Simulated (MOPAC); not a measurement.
Run report: C₂H₆FSi, single-point calculation

The run: single-point calculation of C₂H₆FSi, multiplicity 2, SMILES [CH2][SiH](C)F. Method and program: PM6, ROHF (MOPAC 23.2.5).

The geometry was optimised with PM6.

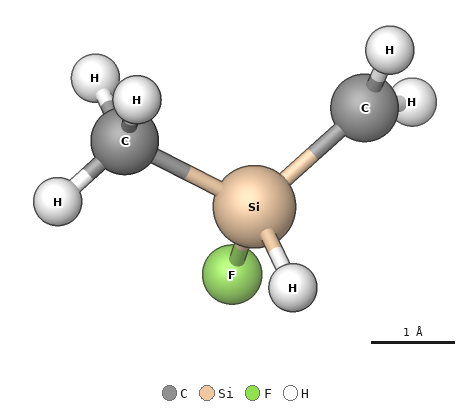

The input geometry (ball-and-stick view, seen at a tilt). Bond lengths as drawn: C–H 1.08 to 1.10 Å, C–Si 1.82 to 1.84 Å, F–Si 1.59 Å and H–Si 1.45 Å.

Input (mol.mop):
```
PM6 OPEN(1,1) RHF 1SCF DOUBLET AUX(PRECISION=6) THREADS=1
C2H6FSi, PM6

C     -1.099044 1     1.277124 1    -0.247071 1
Si    -0.124090 1    -0.213666 1    -0.622738 1
C      0.949686 1    -0.741266 1     0.777491 1
F     -1.122627 1    -1.403103 1    -0.975452 1
H     -0.616653 1     2.190937 1     0.070940 1
H     -2.168673 1     1.365764 1    -0.345719 1
H      0.635527 1     0.018243 1    -1.838143 1
H      0.386588 1    -0.903033 1     1.710191 1
H      1.708437 1     0.037213 1     0.973969 1
H      1.481673 1    -1.681212 1     0.553175 1
```

Machine: 1 thread of Arm Neoverse V2, 128 GiB of memory available, shared host.

Command:
```bash
mopac mol.mop
```

What the program printed:
```
MOPAC v23.2.5
PM6 CALCULATION RESULTS

 *  PM6        - The PM6 Hamiltonian to be used
 *  DOUBLET    - SPIN STATE DEFINED AS A DOUBLET
 *  RHF        - RESTRICTED HARTREE-FOCK CALCULATION
 *  OPEN(M,N)  - THERE ARE 1 ELECTRONS IN 1 LEVELS
 *  1SCF       - DO 1 SCF AND THEN STOP
 *  THREADS=1  - MULTI-THREADING NOT USED
 *  AUX        - OUTPUT AUXILIARY INFORMATION
PM6 OPEN(1,1) RHF 1SCF DOUBLET AUX(PRECISION=6) THREADS=1
 C2H6FSi, PM6

   ATOM   CHEMICAL          X               Y               Z
  NUMBER   SYMBOL      (ANGSTROMS)     (ANGSTROMS)     (ANGSTROMS)

     1       C         -1.09904400  *   1.27712400  *  -0.24707100  *
     2      Si         -0.12409000  *  -0.21366600  *  -0.62273800  *
     3       C          0.94968600  *  -0.74126600  *   0.77749100  *
     4       F         -1.12262700  *  -1.40310300  *  -0.97545200  *
     5       H         -0.61665300  *   2.19093700  *   0.07094000  *
     6       H         -2.16867300  *   1.36576400  *  -0.34571900  *
     7       H          0.63552700  *   0.01824300  *  -1.83814300  *
     8       H          0.38658800  *  -0.90303300  *   1.71019100  *
     9       H          1.70843700  *   0.03721300  *   0.97396900  *
    10       H          1.48167300  *  -1.68121200  *   0.55317500  *

          CARTESIAN COORDINATES

    NO.       ATOM           X           Y           Z

     1         C         -1.0990      1.2771     -0.2471
     2        Si         -0.1241     -0.2137     -0.6227
     3         C          0.9497     -0.7413      0.7775
     4         F         -1.1226     -1.4031     -0.9755
     5         H         -0.6167      2.1909      0.0709
     6         H         -2.1687      1.3658     -0.3457
     7         H          0.6355      0.0182     -1.8381
     8         H          0.3866     -0.9030      1.7102
     9         H          1.7084      0.0372      0.9740
    10         H          1.4817     -1.6812      0.5532

           Empirical Formula: C2 H6 Si F  =    10 atoms

      MOLECULAR POINT GROUP   :   C1

 DOUBLET STATE CALCULATION

      THERE ARE   12 DOUBLY FILLED LEVELS

      RHF CALCULATION, NO. OF DOUBLY OCCUPIED LEVELS = 12

                       NO. OF SINGLY OCCUPIED LEVELS =    1

 -------------------------------------------------------------------------------
 PM6 OPEN(1,1) RHF 1SCF DOUBLET AUX(PRECISION=6) THREADS=1
 C2H6FSi, PM6

     1SCF WAS SPECIFIED, SO BFGS WAS NOT USED
     SCF FIELD WAS ACHIEVED

                              PM6 CALCULATION

          FINAL HEAT OF FORMATION =        -81.27381 KCAL/MOL =    -340.04963 KJ/MOL

          COSMO AREA              =        115.55 SQUARE ANGSTROMS
          COSMO VOLUME            =        103.95 CUBIC ANGSTROMS

          IONIZATION POTENTIAL    =          9.698322 EV          STATE:   1 DOUBLET A
          HOMO (SOMO) LUMO (EV)   =      -10.777 ( -5.129)  0.717
          NO. OF FILLED LEVELS    =         12
          AND NO. OF OPEN LEVELS  =          1
          MOLECULAR WEIGHT        =         77.1533         POINT GROUP:  C1

          MOLECULAR DIMENSIONS (Angstroms)

            Atom       Atom       Distance
            H    10    H     6     4.83912
            H     7    H     8     3.52078
            F     4    H     5     3.32917

          SCF CALCULATIONS        =          1

          WALL-CLOCK TIME         =      0.008 SECONDS
          COMPUTATION TIME        =      0.009 SECONDS

   ATOM   CHEMICAL          X               Y               Z
  NUMBER   SYMBOL      (ANGSTROMS)     (ANGSTROMS)     (ANGSTROMS)

     1       C         -1.09904400  *   1.27712400  *  -0.24707100  *
     2      Si         -0.12409000  *  -0.21366600  *  -0.62273800  *
     3       C          0.94968600  *  -0.74126600  *   0.77749100  *
     4       F         -1.12262700  *  -1.40310300  *  -0.97545200  *
     5       H         -0.61665300  *   2.19093700  *   0.07094000  *
     6       H         -2.16867300  *   1.36576400  *  -0.34571900  *
     7       H          0.63552700  *   0.01824300  *  -1.83814300  *
     8       H          0.38658800  *  -0.90303300  *   1.71019100  *
     9       H          1.70843700  *   0.03721300  *   0.97396900  *
    10       H          1.48167300  *  -1.68121200  *   0.55317500  *

                             CARTESIAN COORDINATES

   1    C       -1.099044000     1.277124000    -0.247071000
   2   Si       -0.124090000    -0.213666000    -0.622738000
   3    C        0.949686000    -0.741266000     0.777491000
   4    F       -1.122627000    -1.403103000    -0.975452000
   5    H       -0.616653000     2.190937000     0.070940000
   6    H       -2.168673000     1.365764000    -0.345719000
   7    H        0.635527000     0.018243000    -1.838143000
   8    H        0.386588000    -0.903033000     1.710191000
   9    H        1.708437000     0.037213000     0.973969000
  10    H        1.481673000    -1.681212000     0.553175000

           Empirical Formula: C2 H6 Si F  =    10 atoms

      MOLECULAR POINT GROUP   :   C1

                  EIGENVALUES
 -39.93626 -24.83647 -23.40571 -16.90964 -15.25989 -15.19119 -14.33913 -13.82608
 -13.53334 -13.43468 -11.11524 -10.77746  -5.12865   0.71660   1.09124   1.74122
   1.95631   1.98721   2.57800   4.42345   4.56136   5.10683   5.88415   5.92475
   5.97052   6.27776   7.03061

              NET ATOMIC CHARGES AND DIPOLE CONTRIBUTIONS

  ATOM NO.   TYPE          CHARGE      No. of ELECS.   s-Pop       p-Pop       d-Pop
    1          C          -0.365553        4.3656     1.18695     3.17861
    2         Si           0.507468        3.4925     1.07367     1.35288     1.06598
    3          C          -0.714060        4.7141     1.07974     3.63432
    4          F          -0.320656        7.3207     1.93029     5.39036
    5          H           0.147925        0.8521     0.85207
    6          H           0.148935        0.8511     0.85106
    7          H           0.030807        0.9692     0.96919
    8          H           0.188377        0.8116     0.81162
    9          H           0.185861        0.8141     0.81414
   10          H           0.190895        0.8091     0.80911
 DIPOLE           X         Y         Z       TOTAL
 POINT-CHG.     1.437     2.151     0.207     2.595
 HYBRID        -0.535    -0.406     0.944     1.159
 SUM            0.902     1.745     1.151     2.277

          ATOMIC ORBITAL ELECTRON POPULATIONS

     Atom    s        px        py        pz      x^2-y^2     xz        z^2       yz        xy
    1  C   1.18695   1.13960   1.16158   0.87743
    2 Si   1.07367   0.40353   0.35618   0.59317   0.14878   0.30900   0.18512   0.16663   0.25645
    3  C   1.07974   1.21168   1.17667   1.24597
    4  F   1.93029   1.78511   1.74032   1.86494
    5  H   0.85207
    6  H   0.85106
    7  H   0.96919
    8  H   0.81162
    9  H   0.81414
   10  H   0.80911

 *                    *
 * JOB ENDED NORMALLY *
 *                    *

 TOTAL JOB TIME:             0.02 SECONDS

 == MOPAC DONE ==
```

Results in brief:

| quantity | value |
| --- | --- |
| outcome | converged |
| heat of formation | −81.27 kcal/mol |
| basis functions | 27 |
| dipole moment | 2.28 D |
| peak memory | 0.073 GiB |

Notes:

MOPAC's energies along a path are heats of formation.
